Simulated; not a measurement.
## Geometry relaxation of C₂H₃FGa

C₂H₃FGa, multiplicity 2, computed with PBE0/def2-SVP, UKS.

Figures and captions count atoms from 1; the log counts them from 0 in places.

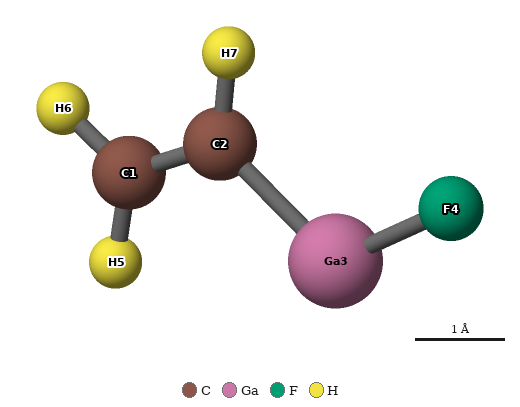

**Figure 1.** The starting structure (ball-and-stick view, seen at a tilt; atoms are numbered from 1 in the order of the input). Sticks mark near contacts. Bond lengths as drawn: C–C 1.33 Å, C–Ga 1.94 Å, C–H 1.09 Å and F–Ga 1.76 Å.

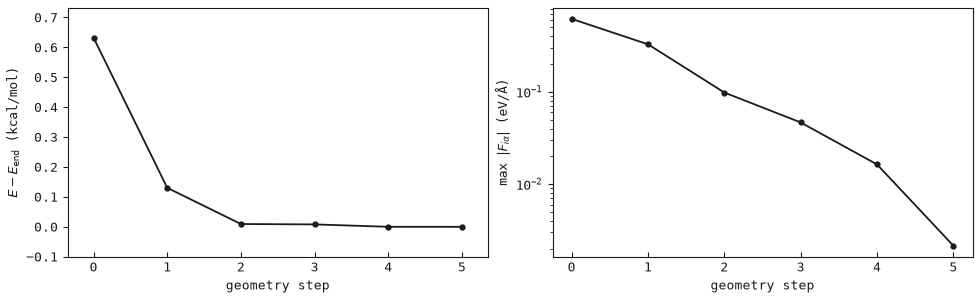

**Figure 2.** Progress of the relaxation, step by step (the first geometry is step 0 here and step 1 in the log).

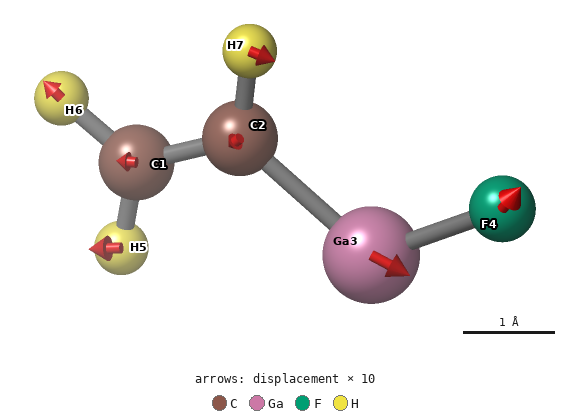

**Figure 3.** The starting structure with the displacements as red arrows, magnified 10 times (ball-and-stick view, seen at a tilt). The two geometries are laid on each other by the best rigid fit. The atom that moves furthest after the best rigid fit is Ga3 (0.049 Å). Largest moves by element: Ga 0.049 Å, F 0.041 Å, H 0.040 Å, C 0.024 Å. Among the contacts that change: C2–Ga3 1.936 → 1.987 Å, C1–H5 1.088 → 1.096 Å, Ga3–F4 1.763 → 1.770 Å, C1–C2 1.332 → 1.336 Å. Among the angles that change: Ga3–C2–H7 120.3° → 117.1°. After 5 geometry steps the energy has fallen by 0.63 kcal/mol. Largest force component: 0.62 eV/Å at the start, 0.0021 eV/Å at the end. (Atoms are counted from 1 in the order of the input.)

The input that produced these results follows, with the program's output.

**Input**
```yaml
crystal:
  periodic: [false, false, false]
  atoms:
    - {symbol: C, position_ang: [-0.837100, 1.175400, 0.060900]}
    - {symbol: C, position_ang: [0.342600, 0.569500, -0.065000]}
    - {symbol: Ga, position_ang: [0.481700, -1.360200, -0.007600]}
    - {symbol: F, position_ang: [2.110500, -2.006100, -0.199600]}
    - {symbol: H, position_ang: [-1.762100, 0.620500, 0.200100]}
    - {symbol: H, position_ang: [-0.941100, 2.257800, 0.031600]}
    - {symbol: H, position_ang: [1.232300, 1.179600, -0.202300]}
basis:
  gaussian: {orbitals: def2-SVP}
relax: {}
hamiltonian: {xc: pbe0}
magnetization: {spin_polarized: true, initial_magnetization: 1}
```

Launch command:
```bash
dft run run.yaml --threads 1 --pin off --max-ram 3480MiB --events-out events.jsonl --progress --plain --runs-dir runs
```

**What the program printed**
```
The last accepted step is kept in runs//last_step.txt (removed where the run ends without a failure and the disk answers)
Functional definition: PBE0
  name "PBE0"
  parameter a = 0.25
  parameter kappa = 0.804
  parameter beta = 0.06672455060314922
  exchange = (1 - a)*pbe_x(kappa = kappa, mu = beta*pi^2/3) + a*exact_x
  correlation = pbe_c(beta = beta)
971 factors; integrals over basis functions are off by at most 3.8e-4 eV
mean field evaluation 1: about -57187.9000 eV, gradient 3.9e1 eV
mean field evaluation 2: about -57178.0225 eV, gradient 6.5e1 eV
mean field evaluation 4: about -57194.5468 eV, gradient 3.3e0 eV
mean field evaluation 8: about -57194.6070 eV, gradient 1.4e-1 eV
mean field evaluation 16: about -57194.6072 eV, gradient 3.4e-4 eV
mean field -57194.60717229 eV, -2101.8630456846 hartree, gradient 2.8e-5 eV, S^2 0.753929; 0 other end points of the search recorded, 0 dependent functions left out
the calculation of the forces begins
reference -57194.60720022 eV, -2101.8630467110 hartree; 28, 27 occupied and 61, 62 virtual orbitals, 971 factors
relax step   1: F+E_penalty+E_count = -57194.60717229 eV  Δ(F+E_penalty+E_count) = +0.000e0 eV  max|allowed force component| = 6.187e-1 eV/Å  Δτ_max = 0.0000 Å  (33 SCF iters, accepted)
these checks for a lower state are left out or cut short: starts, cluster_reference, orbital_swaps, neighbouring_geometries, increment
971 factors; integrals over basis functions are off by at most 3.6e-4 eV
mean field -57194.62892850 eV, -2101.8638452105 hartree, gradient 1.7e-5 eV, S^2 0.754282; 0 other end points of the search recorded, 0 dependent functions left out
the calculation of the forces begins
reference -57194.62895648 eV, -2101.8638462387 hartree; 28, 27 occupied and 61, 62 virtual orbitals, 971 factors
relax step   2: F+E_penalty+E_count = -57194.62892850 eV  Δ(F+E_penalty+E_count) = -2.176e-2 eV  max|allowed force component| = 3.278e-1 eV/Å  Δτ_max = 0.0250 Å  (39 SCF iters, accepted)
these checks for a lower state are left out or cut short: starts, cluster_reference, orbital_swaps, neighbouring_geometries, increment
971 factors; integrals over basis functions are off by at most 3.6e-4 eV
mean field evaluation 32: about -57194.6342 eV, gradient 1.9e-5 eV
mean field -57194.63417909 eV, -2101.8640381660 hartree, gradient 1.9e-5 eV, S^2 0.754618; 0 other end points of the search recorded, 0 dependent functions left out
the calculation of the forces begins
reference -57194.63420701 eV, -2101.8640391923 hartree; 28, 27 occupied and 61, 62 virtual orbitals, 971 factors
relax step   3: F+E_penalty+E_count = -57194.63417909 eV  Δ(F+E_penalty+E_count) = -5.251e-3 eV  max|allowed force component| = 9.828e-2 eV/Å  Δτ_max = 0.0215 Å  (38 SCF iters, accepted)
these checks for a lower state are left out or cut short: starts, cluster_reference, orbital_swaps, neighbouring_geometries, increment
971 factors; integrals over basis functions are off by at most 3.6e-4 eV
mean field -57194.63423307 eV, -2101.8640401500 hartree, gradient 2.0e-5 eV, S^2 0.754679; 0 other end points of the search recorded, 0 dependent functions left out
the calculation of the forces begins
reference -57194.63426097 eV, -2101.8640411753 hartree; 28, 27 occupied and 61, 62 virtual orbitals, 971 factors
relax step   4: F+E_penalty+E_count = -57194.63423307 eV  Δ(F+E_penalty+E_count) = -5.399e-5 eV  max|allowed force component| = 4.656e-2 eV/Å  Δτ_max = 0.0116 Å  (32 SCF iters, accepted)
these checks for a lower state are left out or cut short: starts, cluster_reference, orbital_swaps, neighbouring_geometries, increment
971 factors; integrals over basis functions are off by at most 3.6e-4 eV
mean field -57194.63457882 eV, -2101.8640528558 hartree, gradient 1.4e-5 eV, S^2 0.754672; 0 other end points of the search recorded, 0 dependent functions left out
the calculation of the forces begins
reference -57194.63460669 eV, -2101.8640538803 hartree; 28, 27 occupied and 61, 62 virtual orbitals, 971 factors
relax step   5: F+E_penalty+E_count = -57194.63457882 eV  Δ(F+E_penalty+E_count) = -3.457e-4 eV  max|allowed force component| = 1.631e-2 eV/Å  Δτ_max = 0.0086 Å  (30 SCF iters, accepted)
these checks for a lower state are left out or cut short: starts, cluster_reference, orbital_swaps, neighbouring_geometries, increment
971 factors; integrals over basis functions are off by at most 3.6e-4 eV
mean field -57194.63458501 eV, -2101.8640530833 hartree, gradient 2.3e-5 eV, S^2 0.754670; 0 other end points of the search recorded, 0 dependent functions left out
the calculation of the forces begins
reference -57194.63461289 eV, -2101.8640541078 hartree; 28, 27 occupied and 61, 62 virtual orbitals, 971 factors
relax step   6: F+E_penalty+E_count = -57194.63458501 eV  Δ(F+E_penalty+E_count) = -6.190e-6 eV  max|allowed force component| = 2.143e-3 eV/Å  Δτ_max = 0.0007 Å  (27 SCF iters, accepted)
971 factors; integrals over basis functions are off by at most 3.6e-4 eV
mean field evaluation 64: about -57194.6346 eV, gradient 4.2e-3 eV
mean field -57194.63458501 eV, -2101.8640530833 hartree, gradient 2.3e-5 eV, S^2 0.754670; 1 other end points of the search recorded, 0 dependent functions left out
the calculation of the forces begins
reference -57194.63461289 eV, -2101.8640541078 hartree; 28, 27 occupied and 61, 62 virtual orbitals, 971 factors
Total energy: -57194.63461289 eV, -2101.8640541078 hartree
Atom 0 at    -0.853870     1.192576     0.062876 Å, force    -0.001674     0.000390     0.000184 eV/Å
Atom 1 at     0.322515     0.571503    -0.064354 Å, force     0.002143     0.000670    -0.000318 eV/Å
Atom 2 at     0.495608    -1.407032    -0.011459 Å, force     0.000038     0.000249     0.000023 eV/Å
Atom 3 at     2.150929    -2.003020    -0.200850 Å, force     0.000071    -0.000165    -0.000018 eV/Å
Atom 4 at    -1.793109     0.644990     0.204066 Å, force    -0.000090     0.000107    -0.000010 eV/Å
Atom 5 at    -0.940313     2.286143     0.032444 Å, force     0.000237    -0.000357     0.000010 eV/Å
Atom 6 at     1.245041     1.151340    -0.204623 Å, force    -0.000726    -0.000895     0.000127 eV/Å
Dipole moment:    -0.465476     0.340811     0.046685 e Å
```

**Trajectory as extended XYZ (Å, eV, eV/Å), 6 frames, from step=1 to step=6**
```
7
Properties=species:S:1:pos:R:3:forces:R:3 step=1 energy=-57194.60717
C    -0.8371    1.1754    0.0609   -0.0957   0.0038   0.0130
C     0.3426    0.5695   -0.0650   -0.1270   0.3987  -0.0001
Ga    0.4817   -1.3602   -0.0076   -0.0301  -0.6187   0.0275
F     2.1105   -2.0061   -0.1996    0.1594  -0.0791  -0.0174
H    -1.7621    0.6205    0.2001   -0.2808  -0.1655   0.0430
H    -0.9411    2.2578    0.0316   -0.0158   0.3412  -0.0123
H     1.2323    1.1796   -0.2023    0.3898   0.1196  -0.0537
7
Properties=species:S:1:pos:R:3:forces:R:3 step=2 energy=-57194.62893
C    -0.8466    1.1848    0.0619    0.0280  -0.0628  -0.0023
C     0.3367    0.5741   -0.0653   -0.1438   0.3278   0.0094
Ga    0.4944   -1.3806   -0.0101   -0.0294  -0.2870   0.0148
F     2.1284   -2.0235   -0.1999    0.0740  -0.0174  -0.0086
H    -1.7786    0.6284    0.2028   -0.0605  -0.0394   0.0078
H    -0.9475    2.2746    0.0318    0.0095   0.0838  -0.0027
H     1.2400    1.1787   -0.2032    0.1223  -0.0051  -0.0184
7
Properties=species:S:1:pos:R:3:forces:R:3 step=3 energy=-57194.63418
C    -0.8521    1.1910    0.0625    0.0291  -0.0421   0.0043
C     0.3286    0.5749   -0.0639   -0.0624   0.0983  -0.0117
Ga    0.4962   -1.4020   -0.0097    0.0057  -0.0156  -0.0017
F     2.1442   -2.0166   -0.2004    0.0050   0.0026  -0.0004
H    -1.7890    0.6380    0.2016    0.0124   0.0083   0.0046
H    -0.9449    2.2843    0.0347    0.0061  -0.0093  -0.0083
H     1.2438    1.1668   -0.2066    0.0041  -0.0422   0.0130
7
Properties=species:S:1:pos:R:3:forces:R:3 step=4 energy=-57194.63423
C    -0.8535    1.1924    0.0630    0.0094  -0.0154  -0.0181
C     0.3244    0.5737   -0.0675   -0.0120   0.0207   0.0466
Ga    0.4958   -1.4062   -0.0144    0.0066   0.0146   0.0020
F     2.1489   -2.0098   -0.2005   -0.0053   0.0046  -0.0001
H    -1.7911    0.6425    0.2095    0.0085   0.0065  -0.0199
H    -0.9435    2.2858    0.0270    0.0051  -0.0100   0.0216
H     1.2458    1.1582   -0.1991   -0.0124  -0.0210  -0.0321
7
Properties=species:S:1:pos:R:3:forces:R:3 step=5 energy=-57194.63458
C    -0.8537    1.1924    0.0628    0.0059  -0.0020  -0.0001
C     0.3229    0.5712   -0.0644   -0.0163   0.0064   0.0021
Ga    0.4951   -1.4074   -0.0116    0.0029   0.0039  -0.0003
F     2.1508   -2.0023   -0.2008    0.0008  -0.0027  -0.0001
H    -1.7931    0.6451    0.2042    0.0020  -0.0010  -0.0009
H    -0.9402    2.2860    0.0323    0.0016  -0.0021   0.0001
H     1.2450    1.1516   -0.2045    0.0032  -0.0025  -0.0009
7
Properties=species:S:1:pos:R:3:forces:R:3 step=6 energy=-57194.63458
C    -0.8539    1.1926    0.0629   -0.0017   0.0004   0.0002
C     0.3225    0.5715   -0.0644    0.0021   0.0007  -0.0003
Ga    0.4956   -1.4070   -0.0115    0.0000   0.0002   0.0000
F     2.1509   -2.0030   -0.2009    0.0001  -0.0002   0.0000
H    -1.7931    0.6450    0.2041   -0.0001   0.0001   0.0000
H    -0.9403    2.2861    0.0324    0.0002  -0.0004   0.0000
H     1.2450    1.1513   -0.2046   -0.0007  -0.0009   0.0001
```

**Key numbers**

- outcome: converged
- total energy: −2101.864054 hartree
- basis functions: 89
- largest force: 0.002 eV/Å
- ⟨S²⟩: 0.755
- SCF solution under orbital rotations: stable
- dipole moment: 2.78 D
- hardware: 1 thread of Arm Neoverse V1, 24 GiB of memory available, shared host
- wall time: 45 s
- peak memory: 0.25 GiB
